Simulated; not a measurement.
# The potential step between two gates: 1T-ZrS2 bilayer, AA

Two oppositely charged gates put a neutral stack in a displacement field D. The voltage between them is D/ε₀ times an electrical distance, shorter than the real one because the stack screens.

How it was computed: unnamed code, plane waves with PAW datasets (the program's set soft_1), PBE-D3(BJ); isolated slab, charged sheets 5 Å from the outer atoms behind model barriers, atoms held. Voltages count from the uncharged case.

| run | D/ε₀ (V/nm) | step in an electron's potential, upper less lower gate (eV) |
| --- | --- | --- |
| run 1 | −1.810 | −1.652 |
| run 2 | 0.000 | 0.000 |
| run 3 | 0.905 | 0.826 |
| run 4 | 1.810 | 1.652 |
| run 5 | 2.714 | 2.477 |
| run 6 | 3.619 | ? |

**Question.** What value belongs in the row marked “?”, and how far can the other rows tell?

A least-squares line through the 5 rows shown has slope 0.9127 and intercept 0.0000; no row lies more than 0.001 eV off it. The size of the slope, 0.913 nm, is the electrical distance; the sheets are 1.867 nm apart, and screening reaches beyond the outer atoms. At 3.619 it gives 0.9127 × 3.619 + 0.0000 = 3.303 eV, beyond the rows fitted. Rounding and scatter of the rows alone allow about ±0.001 eV there.

The run itself gives 3.301 eV: a miss of −0.002 eV, or 0.1 % of the value. Screening stays linear to within 1 % over this range.

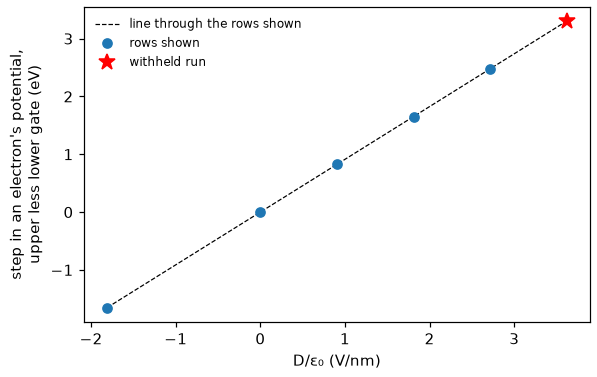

The fit and the withheld run.

Caveats: The gates are model sheets, not atoms.

Wall times in the study that this comes from, which may hold more runs than are used here (PBE-D3(BJ), ZrS2, 6 atoms, cutoff 420 eV), all on 4 threads of Arm Neoverse V2, shared host:

| run | k-mesh | runs | wall time |
| --- | --- | --- | --- |
| cell relaxation | 12×12×1 | 1 | 38 s |
| SCF, bands and DOS | 24×24×1 | 3 | 49 to 51 s each |
| SCF and bands | 24×24×1 | 3 | 49 to 52 s each |
